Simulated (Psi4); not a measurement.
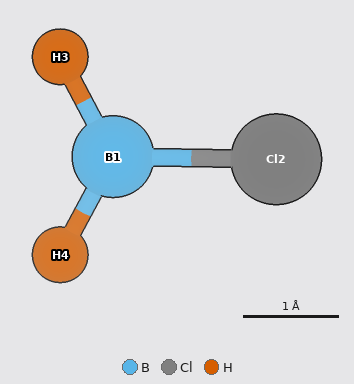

Figure 1. The structure as given in the input (ball-and-stick view, seen at a tilt; atoms are numbered from 1 in the order of the input). Bond lengths as drawn: B–Cl 1.73 Å and B–H 1.19 Å.

# BH2Cl: molecular dynamics (part 1 of 2)

- system: BH2Cl, SMILES BCl
- method: CAM-B3LYP/6-31G*, RKS, dispersion D3(BJ) (Psi4 1.11)

The geometry comes from this level: PBE0-D4/def2-TZVP.

## The program's output
```
gradient() will perform analytic gradient computation.

   => Loading Basis Set <=

    Name: 6-31G*
    Role: ORBITAL
    Keyword: BASIS

   => CAM-B3LYP-D3(BJ): Empirical Dispersion <=

        s6 =       1.000000
        s8 =       2.067400
        a1 =       0.370800
        a2 =       5.474300

         ---------------------------------------------------------
                                   SCF
                              RKS Reference
                        1 Threads,   1525 MiB Core
         ---------------------------------------------------------

  ==> Geometry <==

    Molecular point group: c1
    Full point group: C1

    Geometry (in Angstrom), charge = 0, multiplicity = 1:

       Center              X                  Y                   Z               Mass
    ------------   -----------------  -----------------  -----------------  -----------------
         B           -1.063537864937     0.294453984409    -0.522859071162    11.009305360000
         CL           0.423229577995    -0.122541982082     0.208926534006    34.968852682000
         H           -2.082147130144    -0.192099277964    -0.264225084300     1.007825032230
         H           -0.984892829887     1.227416576671    -1.273349360455     1.007825032230

  Running in c1 symmetry.

  Rotational constants: A =      7.90202  B =      0.54014  C =      0.50570 [cm^-1]
  Rotational constants: A = 236896.71159  B =  16193.11541  C =  15160.38878 [MHz]
  Nuclear repulsion =   38.268837297764271

  Charge       = 0
  Multiplicity = 1
  Electrons    = 24
  Nalpha       = 12
  Nbeta        = 12

  ==> Algorithm <==

  SCF Algorithm Type is DF.
  DIIS enabled.
  MOM disabled.
  Fractional occupation disabled.
  Guess Type is SAD.
  Energy threshold   = 1.00e-08
  Density threshold  = 1.00e-08
  Integral threshold = 1.00e-12

  ==> Primary Basis <==

  Basis Set: 6-31G*
    Blend: 6-31G*
    Number of shells: 18
    Number of basis functions: 38
    Number of Cartesian functions: 38
    Spherical Harmonics?: false
    Max angular momentum: 2

  ==> DFT Potential <==

   => LibXC <=

    Version 7.1.2

   => Composite Functional: CAM-B3LYP-D3BJ2B <=

    CAM-B3LYP-d3bj2b Hyb-GGA Exchange-Correlation Functional

    Deriv               =              1
    GGA                 =           TRUE
    Meta                =          FALSE

    Exchange Hybrid     =           TRUE
    MP2 Hybrid          =          FALSE

   => Exchange Functionals <=

    0.3500         Becke 88 [omega = 0.3300]
    0.4600   Short-range recipe for B88 functional - erf [omega = 0.3300]

   => Exact (HF) Exchange <=

    0.4600            HF,LR [omega = 0.3300]
    0.1900               HF

   => Correlation Functionals <=

    0.1900   Vosko, Wilk & Nusair (VWN5)
    0.8100   Lee, Yang & Parr

   => LibXC Density Thresholds  <==

    XC_HYB_GGA_XC_CAM_B3LYP:  1.00E-14

   => Molecular Quadrature <=

    Radial Scheme          =       TREUTLER
    Pruning Scheme         =           NONE
    Nuclear Scheme         =       TREUTLER

    Blocking Scheme        =         OCTREE
    BS radius alpha        =              1
    Pruning alpha          =              1
    Radial Points          =             75
    Spherical Points       =            302
    Total Points           =          85469
    Total Blocks           =            700
    Max Points             =            255
    Max Functions          =             38
    Weights Tolerance      =       1.00E-15

   => Loading Basis Set <=

    Name: (6-31G* AUX)
    Role: JKFIT
    Keyword: DF_BASIS_SCF

  ==> Integral Setup <==

  DFHelper Memory: AOs need 0.009 GiB; user supplied 1.033 GiB.
  SCF_SUBTYPE=INCORE selected. In-core MEM_DF algorithm will be used.
  Using in-core AOs.

  ==> MemDFJK: Density-Fitted J/K Matrices <==

    J tasked:                   Yes
    K tasked:                   Yes
    wK tasked:                  Yes
    Omega:                3.300E-01
    Memory [MiB]:              1057
    Algorithm:                 Core
    Schwarz Cutoff:           1E-12
    Mask sparsity (%):       0.0000
    Fitting Condition:        1E-10

   => Auxiliary Basis Set <=

  Basis Set: (6-31G* AUX)
    Blend: CC-PVDZ-JKFIT
    Number of shells: 78
    Number of basis functions: 261
    Number of Cartesian functions: 261
    Spherical Harmonics?: false
    Max angular momentum: 3

  Cached 100.0% of DFT collocation blocks in 0.085 [GiB].

  Minimum eigenvalue in the overlap matrix is 1.3662680019E-02.
  Reciprocal condition number of the overlap matrix is 2.5080610843E-03.
    Using symmetric orthogonalization.

  ==> Pre-Iterations <==

  SCF Guess: Superposition of Atomic Densities via on-the-fly atomic UHF (no occupation information).

   -------------------------
    Irrep   Nso     Nmo
   -------------------------
     A         38      38
   -------------------------
    Total      38      38
   -------------------------

  ==> Iterations <==

                           Total Energy        Delta E     RMS |[F,P]|

   @DF-RKS iter SAD:  -485.86752541641914   -4.85868e+02   0.00000e+00
   @DF-RKS iter   1:  -486.22711418171406   -3.59589e-01   3.59641e-03 ADIIS/DIIS
   @DF-RKS iter   2:  -486.23711881881559   -1.00046e-02   1.61996e-03 ADIIS/DIIS
   @DF-RKS iter   3:  -486.23913209893016   -2.01328e-03   2.13877e-04 ADIIS/DIIS
   @DF-RKS iter   4:  -486.23917553982318   -4.34409e-05   4.21187e-05 DIIS
   @DF-RKS iter   5:  -486.23917833089888   -2.79108e-06   1.43532e-05 DIIS
   @DF-RKS iter   6:  -486.23917860661294   -2.75714e-07   6.65286e-06 DIIS
   @DF-RKS iter   7:  -486.23917865289883   -4.62859e-08   8.32991e-07 DIIS
   @DF-RKS iter   8:  -486.23917865487800   -1.97917e-09   9.60815e-08 DIIS
   @DF-RKS iter   9:  -486.23917865489926   -2.12594e-11   2.02855e-08 DIIS
   @DF-RKS iter  10:  -486.23917865489909    1.70530e-13   4.15039e-09 DIIS
  Energy and wave function converged.

  ==> Post-Iterations <==

   Electrons on quadrature grid:
      Ntotal   =   24.0000006552 ; deviation = 6.552e-07

    Orbital Energies [Eh]
    ---------------------

    Doubly Occupied:

       1A   -101.627061     2A     -9.546901     3A     -7.308623
       4A     -7.304986     5A     -7.301649     6A     -6.883003
       7A     -0.935619     8A     -0.595592     9A     -0.479722
      10A     -0.465913    11A     -0.423589    12A     -0.363136

    Virtual:

      13A     -0.010600    14A      0.159461    15A      0.212274
      16A      0.247279    17A      0.378273    18A      0.429279
      19A      0.446778    20A      0.463785    21A      0.501594
      22A      0.531998    23A      0.533138    24A      0.734243
      25A      0.843110    26A      0.907337    27A      0.916917
      28A      0.929241    29A      0.975425    30A      1.085033
      31A      1.175270    32A      1.300897    33A      1.520986
      34A      1.694050    35A      1.867639    36A      1.925722
      37A      3.461188    38A      4.343709

    Final Occupation by Irrep:
              A
    DOCC [    12 ]
    NA   [    12 ]
    NB   [    12 ]

  @DF-RKS Final Energy:  -486.23917865489909

   => Energetics <=

    Nuclear Repulsion Energy =             38.2688372977642715
    One-Electron Energy =                -745.2721567235003022
    Two-Electron Energy =                 245.7901410107623974
    DFT Exchange-Correlation Energy =     -25.0247266348654094
    Empirical Dispersion Energy =          -0.0012736050600096
    VV10 Nonlocal Energy =                  0.0000000000000000
    Total Energy =                       -486.2391786548990353

Computation Completed

Properties will be evaluated at   0.000000,   0.000000,   0.000000 [a0]

Properties computed using the SCF density matrix

 Multipole Moments:

 ------------------------------------------------------------------------------------
     Multipole            Electronic (a.u.)      Nuclear  (a.u.)        Total (a.u.)
 ------------------------------------------------------------------------------------

 L = 1.  Multiply by 2.5417464519 to convert [e a0] to [Debye]
 Dipole X            :          2.0153142           -2.2484461           -0.2331320
 Dipole Y            :         -0.7840126            0.8019497            0.0179371
 Dipole Z            :          1.0307593           -1.1340600           -0.1033007
 Magnitude           :                                                    0.2556233

 ------------------------------------------------------------------------------------

	total time  =          2 seconds =       0.03 minutes

         ------------------------------------------------------------
                                   SCF GRAD
         ------------------------------------------------------------

  ==> Geometry <==

    Molecular point group: c1
    Full point group: C1

    Geometry (in Angstrom), charge = 0, multiplicity = 1:

       Center              X                  Y                   Z               Mass
    ------------   -----------------  -----------------  -----------------  -----------------
         B           -1.063537864937     0.294453984409    -0.522859071162    11.009305360000
         CL           0.423229577995    -0.122541982082     0.208926534006    34.968852682000
         H           -2.082147130144    -0.192099277964    -0.264225084300     1.007825032230
         H           -0.984892829887     1.227416576671    -1.273349360455     1.007825032230

  Nuclear repulsion =   38.268837297764279

  ==> Basis Set <==

  Basis Set: 6-31G*
    Blend: 6-31G*
    Number of shells: 18
    Number of basis functions: 38
    Number of Cartesian functions: 38
    Spherical Harmonics?: false
    Max angular momentum: 2

  ==> DFJKGrad: Density-Fitted SCF Gradients <==

    Gradient:                    1
    J tasked:                  Yes
    K tasked:                  Yes
    wK tasked:                 Yes
    Omega:               3.300E-01
    Integrals threads:           1
    Memory [MiB]:             1144
    Schwarz Cutoff:          1E-12
    Fitting Condition:       1E-10

   => Auxiliary Basis Set <=

  Basis Set: (6-31G* AUX)
    Blend: CC-PVDZ-JKFIT
    Number of shells: 78
    Number of basis functions: 261
    Number of Cartesian functions: 261
    Spherical Harmonics?: false
    Max angular momentum: 3

  ==> DFT Potential <==

   => LibXC <=

    Version 7.1.2

   => Composite Functional: CAM-B3LYP-D3BJ2B <=

    CAM-B3LYP-d3bj2b Hyb-GGA Exchange-Correlation Functional

    Deriv               =              1
    GGA                 =           TRUE
    Meta                =          FALSE

    Exchange Hybrid     =           TRUE
    MP2 Hybrid          =          FALSE

   => Exchange Functionals <=

    0.3500         Becke 88 [omega = 0.3300]
    0.4600   Short-range recipe for B88 functional - erf [omega = 0.3300]

   => Exact (HF) Exchange <=

    0.4600            HF,LR [omega = 0.3300]
    0.1900               HF

   => Correlation Functionals <=

    0.1900   Vosko, Wilk & Nusair (VWN5)
    0.8100   Lee, Yang & Parr

   => LibXC Density Thresholds  <==

    XC_HYB_GGA_XC_CAM_B3LYP:  1.00E-14

   => Molecular Quadrature <=

    Radial Scheme          =       TREUTLER
    Pruning Scheme         =           NONE
    Nuclear Scheme         =       TREUTLER

    Blocking Scheme        =         OCTREE
    BS radius alpha        =              1
    Pruning alpha          =              1
    Radial Points          =             75
    Spherical Points       =            302
    Total Points           =          85469
    Total Blocks           =            700
    Max Points             =            255
    Max Functions          =             38
    Weights Tolerance      =       1.00E-15

  -Total Gradient:
     Atom            X                  Y                   Z
    ------   -----------------  -----------------  -----------------
       1       -0.002686373906    -0.028214799821     0.015134843083
       2       -0.012146696009     0.010641233585    -0.009935805448
       3        0.010925902956     0.012578591592    -0.005635269527
       4        0.003912449701     0.004995000578     0.000437722553

	total time  =          1 seconds =       0.02 minutes
```

## Standard output
```
step   0  Epot  -13231.307371  Ekin  0.096003  Etot  -13231.211368 eV  T   185.7 K
step   1  Epot  -13231.306507  Ekin  0.095139  Etot  -13231.211368 eV  T   184.0 K
step   2  Epot  -13231.304897  Ekin  0.093536  Etot  -13231.211361 eV  T   180.9 K
step   3  Epot  -13231.302612  Ekin  0.091260  Etot  -13231.211353 eV  T   176.5 K
step   4  Epot  -13231.299752  Ekin  0.088407  Etot  -13231.211345 eV  T   171.0 K
step   5  Epot  -13231.296435  Ekin  0.085097  Etot  -13231.211337 eV  T   164.6 K
step   6  Epot  -13231.292794  Ekin  0.081466  Etot  -13231.211328 eV  T   157.6 K
step   7  Epot  -13231.288972  Ekin  0.077655  Etot  -13231.211318 eV  T   150.2 K
step   8  Epot  -13231.285115  Ekin  0.073807  Etot  -13231.211309 eV  T   142.7 K
step   9  Epot  -13231.281359  Ekin  0.070056  Etot  -13231.211303 eV  T   135.5 K
step  10  Epot  -13231.277817  Ekin  0.066521  Etot  -13231.211296 eV  T   128.7 K
step  11  Epot  -13231.274593  Ekin  0.063303  Etot  -13231.211290 eV  T   122.4 K
step  12  Epot  -13231.271762  Ekin  0.060474  Etot  -13231.211287 eV  T   117.0 K
step  13  Epot  -13231.269367  Ekin  0.058082  Etot  -13231.211285 eV  T   112.3 K
step  14  Epot  -13231.267428  Ekin  0.056143  Etot  -13231.211284 eV  T   108.6 K
step  15  Epot  -13231.265932  Ekin  0.054645  Etot  -13231.211287 eV  T   105.7 K
step  16  Epot  -13231.264839  Ekin  0.053545  Etot  -13231.211293 eV  T   103.6 K
step  17  Epot  -13231.264079  Ekin  0.052780  Etot  -13231.211299 eV  T   102.1 K
step  18  Epot  -13231.263567  Ekin  0.052264  Etot  -13231.211303 eV  T   101.1 K
step  19  Epot  -13231.263206  Ekin  0.051894  Etot  -13231.211312 eV  T   100.4 K
step  20  Epot  -13231.262881  Ekin  0.051562  Etot  -13231.211319 eV  T    99.7 K
step  21  Epot  -13231.262483  Ekin  0.051158  Etot  -13231.211326 eV  T    98.9 K
step  22  Epot  -13231.261906  Ekin  0.050575  Etot  -13231.211331 eV  T    97.8 K
step  23  Epot  -13231.261061  Ekin  0.049724  Etot  -13231.211337 eV  T    96.2 K
step  24  Epot  -13231.259876  Ekin  0.048535  Etot  -13231.211341 eV  T    93.9 K
step  25  Epot  -13231.258304  Ekin  0.046964  Etot  -13231.211339 eV  T    90.8 K
step  26  Epot  -13231.256341  Ekin  0.045002  Etot  -13231.211339 eV  T    87.0 K
step  27  Epot  -13231.254011  Ekin  0.042672  Etot  -13231.211339 eV  T    82.5 K
step  28  Epot  -13231.251367  Ekin  0.040036  Etot  -13231.211330 eV  T    77.4 K
step  29  Epot  -13231.248511  Ekin  0.037191  Etot  -13231.211320 eV  T    71.9 K
step  30  Epot  -13231.245575  Ekin  0.034261  Etot  -13231.211313 eV  T    66.3 K
step  31  Epot  -13231.242705  Ekin  0.031398  Etot  -13231.211307 eV  T    60.7 K
```

The Psi4 run behind this (4 atoms in its input) took 2.1 min of wall time on one thread of Intel Xeon Platinum 8259CL (Skylake/Cascade Lake). The host was shared with other jobs, which can slow a run.
